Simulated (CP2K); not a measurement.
# Inner-shell spectrum of carboxyacetonitrile

Wanted: line positions and strengths at the O K edge of carboxyacetonitrile.

Program: CP2K 2026.2. Level of theory: linear-response TDDFT with core-valence separation, all-electron GAPW. Results are calculated unless marked as measured.

### 1. Set-up

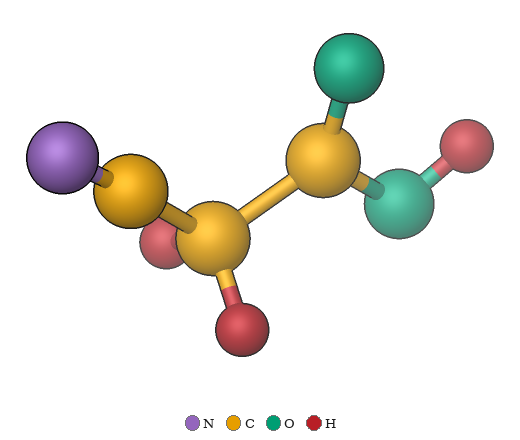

Start, viewed tilted; nitrogen purple, carbon orange, oxygen teal, hydrogen red.

Bond lengths: N1–C2 1.161 Å, C2–C3 1.462 Å, C3–C4 1.499 Å, C4–O5 1.218 Å, C4–O6 1.352 Å, C3–H7 1.095 Å, C3–H8 1.095 Å, O6–H9 0.982 Å. Angles: N1–C2–C3 177.2°, C2–C3–C4 111.7°, C2–C3–H7 109.8°, C2–C3–H8 109.8°, C4–C3–H7 108.4°, C4–C3–H8 108.4°, H7–C3–H8 108.9°, C3–C4–O5 128.5°, C3–C4–O6 111.7°, O5–C4–O6 119.8°, C4–O6–H9 104.3°.

### 2. Geometry

The start structure is a rough guess, built from the bonding pattern.

File run.inp:

```
&GLOBAL
  PROJECT mol
  RUN_TYPE GEO_OPT
  PRINT_LEVEL LOW
  PREFERRED_DIAG_LIBRARY SCALAPACK
&END GLOBAL
&MOTION
  &GEO_OPT
    OPTIMIZER BFGS
    MAX_ITER 60
    MAX_FORCE 6.0E-4
    MAX_DR 6.0E-3
    RMS_DR 3.0E-3
  &END GEO_OPT
&END MOTION
&FORCE_EVAL
  &DFT
    BASIS_SET_FILE_NAME BASIS_MOLOPT_UZH
    POTENTIAL_FILE_NAME POTENTIAL_UZH
    CHARGE 0
    &MGRID
      CUTOFF 320
      REL_CUTOFF 40
    &END MGRID
    &SCF
      EPS_SCF 1.0E-6
      MAX_SCF 60
    &END SCF
    &XC
      &XC_FUNCTIONAL PBE
      &END XC_FUNCTIONAL
    &END XC
  &END DFT
  &SUBSYS
    &CELL
      ABC 12 12 12
      PERIODIC XYZ
    &END CELL
    &TOPOLOGY
      &CENTER_COORDINATES
      &END CENTER_COORDINATES
    &END TOPOLOGY
    &COORD
      N    -2.288800    1.271000    1.160100
      C    -1.536000    0.666800    0.515100
      C    -0.641300   -0.112900   -0.338800
      C     0.777000   -0.051600    0.143900
      O     1.224600    0.541900    1.108800
      O     1.605800   -0.772100   -0.644700
      H    -0.958000   -1.161000   -0.347200
      H    -0.674700    0.275400   -1.362000
      H     2.491300   -0.657500   -0.235200
    &END COORD
    &KIND N
      BASIS_SET TZV2P-MOLOPT-PBE-GTH-q5
      POTENTIAL GTH-PBE-q5
    &END KIND
    &KIND C
      BASIS_SET TZV2P-MOLOPT-PBE-GTH-q4
      POTENTIAL GTH-PBE-q4
    &END KIND
    &KIND O
      BASIS_SET TZV2P-MOLOPT-PBE-GTH-q6
      POTENTIAL GTH-PBE-q6
    &END KIND
    &KIND H
      BASIS_SET TZV2P-MOLOPT-PBE-GTH-q1
      POTENTIAL GTH-PBE-q1
    &END KIND
  &END SUBSYS
&END FORCE_EVAL
```

Command:

```sh
> OMP_NUM_THREADS=2 cp2k.psmp -i run.inp -o run.out
```

Numbers of over 12 decimals in the logs are rounded to 6 here.

The program printed:

```text
 [... set-up and first SCF ...]
    18 DIIS/Diag.  0.12E-05    1.2     0.00000068       -60.8254532979 -7.01E-12
  *** SCF run converged in    18 steps ***
  Electronic density on regular grids:        -31.9999999849        0.0000000151
  Core density on regular grids:               31.9999999984       -0.0000000016
  Total charge density on r-space grids:        0.0000000135
  Total charge density g-space grids:           0.0000000135
  Overlap energy of the core charge distribution:               7.25488e-06
[...]
Total charge density on r-space grids:        0.0000000575
  Total charge density g-space grids:           0.0000000575
  Overlap energy of the core charge distribution:               7.0921e-06
  Self energy of the core charge distribution:               -152.144906
  Core Hamiltonian energy:                                     44.773066
  Hartree energy:                                              62.252173
  Exchange-correlation energy:                                -15.708075
  Total energy:                                               -60.827735
 ENERGY| Total FORCE_EVAL ( QS ) energy [hartree]            -60.827735
```

Elapsed: 3.3 min, on 2 threads of Arm Neoverse V1, shared host; peak memory 1 GiB; 5.5 min of CPU time.

The optimisation converged. Bond lengths (Å): N1–C2 1.162, C2–C3 1.454, C3–C4 1.525, C4–O5 1.210, C4–O6 1.362, C–H 1.101, O–H 0.980.

### 3. O K edge, PBEh(45%), aug-cc-pVDZ

One atom of each bonding pattern is excited: O5 (bonded to C) and O6 (bonded to C and H).

File run.inp:

```
&GLOBAL
  PROJECT mol
  RUN_TYPE ENERGY
  PRINT_LEVEL LOW
  PREFERRED_DIAG_LIBRARY SCALAPACK
&END GLOBAL
&FORCE_EVAL
  &DFT
    BASIS_SET_FILE_NAME EMSL_BASIS_SETS
    POTENTIAL_FILE_NAME POTENTIAL
    AUTO_BASIS RI_XAS MEDIUM
    CHARGE 0
    &MGRID
      CUTOFF 300
      REL_CUTOFF 50
      NGRIDS 5
    &END MGRID
    &QS
      METHOD GAPW
    &END QS
    &POISSON
      PERIODIC NONE
      PSOLVER WAVELET
    &END POISSON
    &SCF
      SCF_GUESS ATOMIC
      EPS_SCF 1.0E-07
      MAX_SCF 60
    &END SCF
    &XC
      &XC_FUNCTIONAL
        &HYB_GGA_XC_PBEH
          _BETA 0.45
        &END HYB_GGA_XC_PBEH
      &END XC_FUNCTIONAL
      &HF
        FRACTION 0.45
        &MEMORY
          MAX_MEMORY 4800
        &END MEMORY
      &END HF
    &END XC
    &XAS_TDP
      &DONOR_STATES
        DEFINE_EXCITED BY_INDEX
        ATOM_LIST 5 6
        STATE_TYPES 1s 1s
        N_SEARCH 6
        LOCALIZE
      &END DONOR_STATES
      TAMM_DANCOFF T
      N_EXCITED 30
      GRID O 150 200
      &KERNEL
        RI_REGION 3
        &XC_FUNCTIONAL
          &HYB_GGA_XC_PBEH
            _BETA 0.45
          &END HYB_GGA_XC_PBEH
        &END XC_FUNCTIONAL
        &EXACT_EXCHANGE
          FRACTION 0.45
        &END EXACT_EXCHANGE
      &END KERNEL
    &END XAS_TDP
    &LOCALIZE
    &END LOCALIZE
  &END DFT
  &SUBSYS
    &CELL
      ABC 13 13 13
      PERIODIC NONE
    &END CELL
    &TOPOLOGY
      &CENTER_COORDINATES
      &END CENTER_COORDINATES
    &END TOPOLOGY
    &COORD
      N    -2.276177    1.271187    1.204081
      C    -1.546331    0.667496    0.530764
      C    -0.643595   -0.094811   -0.317355
      C     0.803280   -0.039231    0.160678
      O     1.224820    0.561731    1.123183
      O     1.584895   -0.782987   -0.670203
      H    -0.958289   -1.148727   -0.358258
      H    -0.686204    0.276028   -1.352838
      H     2.497601   -0.710686   -0.320051
    &END COORD
    &KIND N
      BASIS_SET aug-cc-pVDZ
      POTENTIAL ALL
    &END KIND
    &KIND C
      BASIS_SET aug-cc-pVDZ
      POTENTIAL ALL
    &END KIND
    &KIND O
      BASIS_SET aug-cc-pVDZ
      POTENTIAL ALL
    &END KIND
    &KIND H
      BASIS_SET aug-cc-pVDZ
      POTENTIAL ALL
    &END KIND
  &END SUBSYS
&END FORCE_EVAL
```

The program printed:

```text
[banner, memory and clock lines left out]
 [... set-up lines ...]
 [... banner ...]
 TOTAL NUMBERS AND MAXIMUM NUMBERS
  Total number of            - Atomic kinds:                                   4
                             - Atoms:                                          9
                             - Shell sets:                                    63
                             - Shells:                                        69
                             - Primitive Cartesian functions:                123
                             - Cartesian basis functions:                    177
                             - Spherical basis functions:                    165
  Maximum angular momentum of the orbital basis functions:                     2
 SCF PARAMETERS         Density guess:                                    ATOMIC
                        max_scf:                                              60
                        max_scf_history:                                       0
                        max_diis:                                              4
                        eps_scf:                                        1.00E-07
                        eps_scf_history:                                0.00E+00
                        eps_diis:                                       1.00E-01
                        eps_eigval:                                     1.00E-05
                        level_shift [a.u.]:                             0.000000
                        Mixing method:                           DIRECT_P_MIXING
                        No outer SCF
 Extrapolation method: initial_guess
 Number of electrons:                                                         44
 Number of occupied orbitals:                                                 22
 Number of molecular orbitals:                                                22
 Number of orbital functions:                                                165
 Number of independent orbital functions:                                    165
 SCF WAVEFUNCTION OPTIMIZATION
  Step     Update method      Time    Convergence         Total energy    Change
     1 P_Mix/Diag. 0.40E+00   12.4     0.73473046      -322.3144137154 -3.22E+02
     2 P_Mix/Diag. 0.40E+00    2.8     0.54376731      -321.6082475002  7.06E-01
     3 P_Mix/Diag. 0.40E+00    2.8     0.28506999      -321.3008007289  3.07E-01
     4 P_Mix/Diag. 0.40E+00    2.9     0.18391708      -321.1601610625  1.41E-01
     5 P_Mix/Diag. 0.40E+00    2.9     0.11061935      -321.0920723600  6.81E-02
     6 P_Mix/Diag. 0.40E+00    3.1     0.06806213      -321.0572889143  3.48E-02
     7 DIIS/Diag.  0.29E-02    2.9     0.06429735      -321.0386896493  1.86E-02
     8 DIIS/Diag.  0.80E-03    2.9     0.00087973      -321.0142493688  2.44E-02
     9 DIIS/Diag.  0.49E-03    2.8     0.00085514      -321.0142511674 -1.80E-06
    10 DIIS/Diag.  0.39E-03    2.8     0.00034256      -321.0142519318 -7.64E-07
    11 DIIS/Diag.  0.19E-03    2.7     0.00007625      -321.0142521126 -1.81E-07
    12 DIIS/Diag.  0.31E-04    2.8     0.00002415      -321.0142521504 -3.78E-08
    13 DIIS/Diag.  0.15E-04    2.8     0.00000673      -321.0142521521 -1.70E-09
    14 DIIS/Diag.  0.11E-04    2.8     0.00000472      -321.0142521522 -4.76E-11
    15 DIIS/Diag.  0.30E-05    2.8     0.00000166      -321.0142521523 -8.51E-11
    16 DIIS/Diag.  0.16E-05    2.8     0.00000096      -321.0142521523 -1.14E-12
    17 DIIS/Diag.  0.95E-06    2.8     0.00000050      -321.0142521523 -1.88E-12
    18 DIIS/Diag.  0.34E-06    2.8     0.00000019      -321.0142521523 -7.96E-13
    19 DIIS/Diag.  0.84E-07    2.7     0.00000005      -321.0142521523  5.68E-14
  *** SCF run converged in    19 steps ***
  Electronic density on regular grids:        -32.8621481898       11.1378518102
  Core density on regular grids:               44.0000000000       -0.0000000000
  Hard and soft densities (Lebedev):         -197.4377644143     -186.2999119606
  Total Rho_soft + Rho1_hard - Rho1_soft      -44.0000006435
  Total charge density (r-space):              -0.0000006435
  Total Rho_soft + Rho0_soft (g-space):        -0.0000007172
  Overlap energy of the core charge distribution:               2.76754e-05
  Self energy of the core charge distribution:               -285.189479
  Core Hamiltonian energy:                                    -41.244632
  Hartree energy:                                              96.241787
  Exchange-correlation energy:                                 -9.595347
  Hartree-Fock Exchange energy:                               -17.807621
  GAPW| Exc from hard and soft atomic rho1:                   -13.620243
  GAPW| local Eh = 1 center integrals:                        -49.798744
  Total energy:                                              -321.014252
  !===========================================================================!
  !                              XAS TDP                                      !
  !    Starting TDDFPT driven X-rays absorption spectroscopy calculations     !
  !===========================================================================!
  # Create and initialize the XAS_TDP environment
 LOCALIZE| The spread relative to a set of orbitals is computed
 LOCALIZE| Orbitals to be localized: Those with index between          1 and        6
 LOCALIZE| Spread defined by the Berry phase operator
 LOCALIZE| Optimal unitary transformation generated by Jacobi algorithm
  XAS_TDP| Reference calculation: Restricted Closed-Shell Kohn-Sham
  XAS_TDP| Tamm-Dancoff Approximation (TDA): On
  XAS_TDP| Transition Dipole Representation: VELOCITY
  XAS_TDP| EPS_PGF_XAS: 1.0E-05 (= EPS_PGF_ORB)
  XAS_TDP| EPS_FILTER: 1.0E-10
  XAS_TDP| Radial Grid(s) Info: Kind,  na,  nr
                                   O, 150, 200
  XAS_TDP| RI Region's Radius:  3.00 Ang
  XAS_TDP| XC Kernel Functional(s) used for the kernel:
 [... set-up lines ...]
  XAS_TDP| Exact Exchange Kernel: Yes
  EXACT_EXCHANGE| Scale: 0.450
  EXACT_EXCHANGE| Potential : Coulomb
  EXACT_EXCHANGE| EPS_SCREENING: 1.0E-08
  XAS_TDP| Overlap matrix occupation:  1.00
  # Localizing core orbitals for better identification
    Spread Functional     sum_in -w_i ln(|z_in|^2)    sum_in w_i(1-|z_in|^2)
                          sum_in w_i(1-|z_in|^2)/n
    Initial Spread (Berry) :                 0.4743503790        0.4739140007
                                             0.0789856668
    Localization by iterative Jacobi rotation
    Localization  for spin   1 converged in      2 iterations
    Spread Functional     sum_in -w_i ln(|z_in|^2)    sum_in w_i(1-|z_in|^2)
                          sum_in w_i(1-|z_in|^2)/n
    Total Spread (Berry) :                   0.4731398604        0.4727060860
                                             0.0787843477
  # Diagonalize localized MOs wrt the KS matrix in the subspace of each excited
    atom for better donor state identification.
  # Assign the relevant subset of the    6  lowest energy MOs to excited atoms
                    Associated    Associated        Distance to   MO spread (Ang^2)
  Spin  MO index    atom index     atom kind    MO center (Ang)   -w_i ln(|z_ij|^2)
     1         1             6             O          1.156E-04           1.498E-02
     1         2             5             O          1.337E-04           1.498E-02
  # Integrating the xc kernel on the atomic grids ...
      Excited atom, natoms in RI_REGION:
                 5                    6
                 6                    7
  # Computing the RI 3-center Coulomb integrals ...
  # Computing the RI 3-center Exchange integrals for batch    1(/   1) of 2 atoms of kind: O
  # Start of calculations for donor state of type 1s for atom   5 of kind O
    The following localized MO(s) have been associated with the donor state(s)
    based on the overlap with the components of a minimal STO basis:
                                             Spin   MO index     overlap(sum)
                                                1          2          0.99618
    The next best overlap for spin 1 is 0.00000 for MO with index    1
    Mulliken population analysis retricted to the associated MO(s) yields:
                                                  Spin  MO index     charge
                                                     1         2      0.996
    Calculations done:
    First singlet XAS excitation energy (eV):                527.427249
  # Start of calculations for donor state of type 1s for atom   6 of kind O
    The following localized MO(s) have been associated with the donor state(s)
    based on the overlap with the components of a minimal STO basis:
                                             Spin   MO index     overlap(sum)
                                                1          1          0.99647
    The next best overlap for spin 1 is 0.00000 for MO with index    1
    Mulliken population analysis retricted to the associated MO(s) yields:
                                                  Spin  MO index     charge
                                                     1         1      0.997
    Calculations done:
    First singlet XAS excitation energy (eV):                530.940359
  !===========================================================================!
  !     End of TDDFPT driven X-rays absorption spectroscopy calculations      !
  !===========================================================================!
 ENERGY| Total FORCE_EVAL ( QS ) energy [hartree]           -321.014252
```

Wall time 73 s (2 threads); peak memory 1.6 GiB.

165 basis functions. The leading line of an atom is its first one with 35 % of the strongest within 2.5 eV of its lowest line over the strength cut. The first lines with a strength over 0.0015, states within 0.01 eV together:

| atom | energy (eV) | states | strength, one atom |
| --- | --- | --- | --- |
| O5 (bonded to C) | 527.43 | 1 | 0.0413 |
|  | 531.46 | 1 | 0.0016 |
|  | 532.25 | 1 | 0.0029 |
|  | 532.79 | 1 | 0.0022 |
|  | 533.90 | 1 | 0.0035 |
|  | 534.45 | 1 | 0.0025 |
|  | 534.81 | 1 | 0.0045 |
| O6 (bonded to C and H) | 530.94 | 1 | 0.0160 |
|  | 531.62 | 1 | 0.0202 |
|  | 533.40 | 1 | 0.0057 |
|  | 533.95 | 1 | 0.0205 |
|  | 534.02 | 1 | 0.0037 |
|  | 534.56 | 1 | 0.0048 |
|  | 534.91 | 2 | 0.0032 |

On this uncorrected scale the thresholds (GW2X ionisation energy less its shift, from the run below) lie at O5 533.8 and O6 535.3 eV; lines above them are discretised continuum.

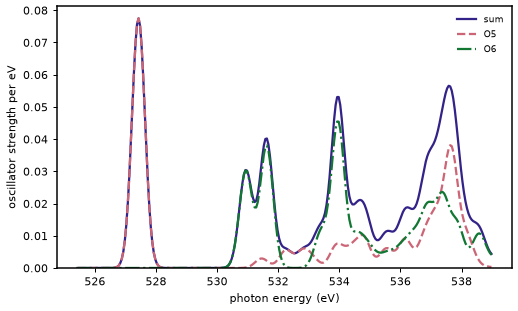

The O K spectrum of all atoms, Gaussian full width 0.5 eV.

### 4. GW2X correction, O K edge

Changed: GW2X switched on. The orbitals of the earlier run with this functional and basis are copied in, so most of the SCF is skipped.

run.inp, as its differences from that of step 3:

```diff
@@ -25,3 +25,3 @@
     &SCF
-      SCF_GUESS ATOMIC
+      SCF_GUESS RESTART
       EPS_SCF 1.0E-07
@@ -64,2 +64,4 @@
       &END KERNEL
+      &GW2X
+      &END GW2X
     &END XAS_TDP
```

The program printed:

```text
 [... SCF ...]
 Total energy:                                              -321.014252
 [...]
  # Start of calculations for donor state of type 1s for atom   5 of kind O
    The following localized MO(s) have been associated with the donor state(s)
    based on the overlap with the components of a minimal STO basis:
                                             Spin   MO index     overlap(sum)
                                                1          2          0.99618
    The next best overlap for spin 1 is 0.00000 for MO with index    1
    Mulliken population analysis retricted to the associated MO(s) yields:
                                                  Spin  MO index     charge
                                                     1         2      0.996
    - GW2X correction for donor MO with spin  1 and MO index    2:
                             iteration                convergence (eV)
                                     1                       16.525298
                                     2                        4.857591
                                     3                        0.141107
                                     4                        0.000096
      Final GW2X shift for this donor MO (eV):   4.999436
    Calculations done:
    First singlet XAS excitation energy (eV):                532.426683
    Ionization potentials for XPS (GW2X):                    538.768658
  # Start of calculations for donor state of type 1s for atom   6 of kind O
    The following localized MO(s) have been associated with the donor state(s)
    based on the overlap with the components of a minimal STO basis:
                                             Spin   MO index     overlap(sum)
                                                1          1          0.99647
    The next best overlap for spin 1 is 0.00000 for MO with index    1
    Mulliken population analysis retricted to the associated MO(s) yields:
                                                  Spin  MO index     charge
                                                     1         1      0.997
    - GW2X correction for donor MO with spin  1 and MO index    1:
                             iteration                convergence (eV)
                                     1                       17.015877
                                     2                        4.056116
                                     3                        0.085419
                                     4                        0.000032
      Final GW2X shift for this donor MO (eV):   5.356881
    Calculations done:
    First singlet XAS excitation energy (eV):                536.297244
    Ionization potentials for XPS (GW2X):                    540.657892
  !===========================================================================!
  !     End of TDDFPT driven X-rays absorption spectroscopy calculations      !
  !===========================================================================!
 ENERGY| Total FORCE_EVAL ( QS ) energy [hartree]           -319.563532
```

Run time: 26 s. Hardware: 2 threads; peak memory 1.7 GiB; 42 s of CPU time.

The closing ENERGY line (-319.564 Ha) differs from the SCF total energy (-321.014 Ha); it is printed after the GW2X step and isn't used here.

Against PBEh(45%) in aug-cc-pVDZ, the leading lines move by +5.00 eV (O5, to 532.43) and +5.36 eV (O6, to 536.30).

| atom | GW2X shift (eV) | core ionisation energy (eV) | leading line (eV) | term value (eV) |
| --- | --- | --- | --- | --- |
| O5 | 5.00 | 538.77 | 532.43 | 6.34 |
| O6 | 5.36 | 540.66 | 536.30 | 4.36 |

(Continued in part 2 of 2.)

[Banner, clock and machine lines of the logs are left out without a mark of their own.]

[Logs are printed without paths, hosts, clocks, repeated set-up lines and the standing remarks that a program may print on its own settings, such as how far it seeks lower states.]

[Hosts, paths, dates, database ids (printed as entryN), source tags and the programs' standing remarks are cut or masked in the printed files.]
